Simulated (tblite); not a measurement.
# SnHBrClOF: energy and gradient calculation

- system: SnHBrClOF, multiplicity 3, SMILES [OH][Sn]([F])([Cl])[Br]
- method: GFN1-xTB, U-SCC (tblite 0.8.0)

The geometry is that of the parent species in another charge or spin state. The geometry comes from this level: PBE0-D4/def2-TZVP.

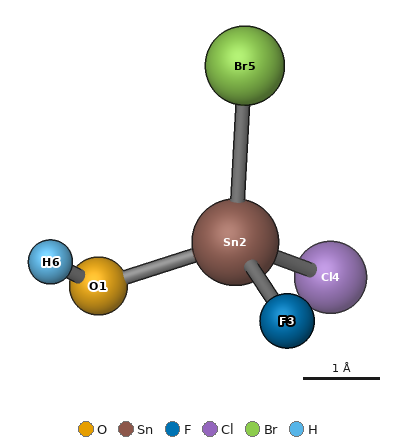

The structure as given in the input (ball-and-stick view, seen at a tilt; atoms are numbered from 1 in the order of the input). Sticks mark near contacts.

Input file (xtb_job.py)
```python
# GFN1-xTB energy and gradient
import json
import numpy as np
from tblite.interface import Calculator

symbols = ["O", "Sn", "F", "Cl", "Br", "H"]
numbers = np.array([8, 50, 9, 17, 35, 1])
positions = np.array([  # bohr
    [-0.643074, -0.225444, 2.935312],
    [0.018519, -0.291018, -0.649499],
    [3.340658, -1.550142, -1.151977],
    [-2.710623, -3.090647, -2.445495],
    [-0.115840, 3.890190, -2.566815],
    [0.189917, 1.145930, 3.790980],
])

xtb = Calculator("GFN1-xTB", numbers, positions, charge=0, uhf=2)
xtb.set("verbosity", 0)
xtb.set("accuracy", 0.1)
xtb.add("spin-polarization", 1.0)
sp = xtb.singlepoint()

print(f"Total energy: {sp.get('energy'):.8f} Eh")
eps = np.atleast_2d(sp.get("orbital-energies")) * 27.211386
occ = np.atleast_2d(sp.get("orbital-occupations"))
filled = occ.sum(axis=0) if eps.shape[0] == 1 else occ[0]
homo = np.nonzero(filled > 0.5)[0].max()
print(f"HOMO {eps[0, homo]:.4f} eV")
if homo + 1 < eps.shape[1]:
    print(f"LUMO {eps[0, homo + 1]:.4f} eV, gap {eps[0, homo + 1] - eps[0, homo]:.4f} eV")
mu = sp.get("dipole") * 2.541746
print(f"dipole: {np.linalg.norm(mu):.4f} D, components " + " ".join(f"{c:.4f}" for c in mu))
q = sp.get("charges")
g = sp.get("gradient")
print("atom     charge      dE/dx        dE/dy        dE/dz   (Eh/bohr)")
for i, s in enumerate(symbols):
    print(f"{s:<2}{i + 1:<3} {q[i]:9.4f} {g[i, 0]:12.7f} {g[i, 1]:12.7f} {g[i, 2]:12.7f}")
print(f"gradient norm {np.linalg.norm(g):.6f} Eh/bohr")
out = {k: np.asarray(sp.get(k)).tolist() for k in ("energy", "gradient", "charges", "dipole", "orbital-energies", "orbital-occupations")}
out.update(symbols=symbols, positions=(positions * 0.529177210903).tolist())
json.dump(out, open("results.json", "w"))
```

Launched with:
```bash
python xtb_job.py
```

What the program printed
```
Total energy: -20.95955246 Eh
HOMO -10.0961 eV
LUMO -5.2551 eV, gap 4.8409 eV
dipole: 2.8061 D, components -1.8018 1.9762 -0.8498
atom     charge      dE/dx        dE/dy        dE/dz   (Eh/bohr)
O 1     -0.5880    0.0031840   -0.0120494   -0.0424139
Sn2      0.5126   -0.0119034    0.0177179   -0.0183763
F 3     -0.3337   -0.0356349    0.0140321    0.0065093
Cl4      0.0699    0.0360022    0.0372733    0.0223572
Br5      0.0079    0.0027002   -0.0673655    0.0312697
H 6      0.3313    0.0056520    0.0103915    0.0006539
gradient norm 0.114479 Eh/bohr
```

Summary

- outcome: converged
- total energy: −20.959552 hartree
- basis functions: 37
- largest force: 3.822 eV/Å
- dipole moment: 2.81 D
- hardware: 1 thread of Intel Xeon @ 2.50GHz (Skylake/Cascade Lake), 189 GiB of memory available, shared host
- wall time: 0.51 s
- peak memory: 0.068 GiB
